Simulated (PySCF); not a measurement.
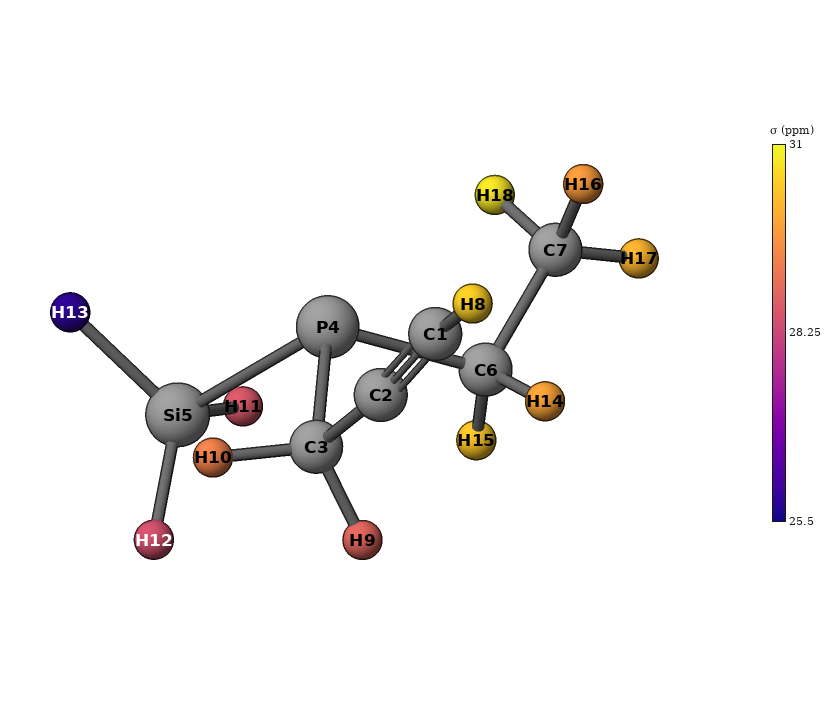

Atoms are coloured by their isotropic NMR shieldings (H only, the others grey). Geometry: a frame of a GFN2-xTB molecular-dynamics simulation, not a minimum. Properties computed with GIAO PBE0/pcSseg-1 NMR shielding, non-relativistic, gas phase (PySCF 2.14.0).

Give the isotropic NMR shieldings of the H atoms atom by atom.

| atom | σ (ppm) |
| --- | --- |
| H8 | 30.46 |
| H9 | 28.85 |
| H10 | 29.34 |
| H11 | 28.61 |
| H12 | 28.48 |
| H13 | 25.81 |
| H14 | 29.85 |
| H15 | 30.35 |
| H16 | 29.72 |
| H17 | 30.08 |
| H18 | 30.76 |

Timing: the PBE0/pcSseg-1 NMR shielding run behind this (18 atoms in its input) took 71 s (wall time) on one thread (processor not recorded).
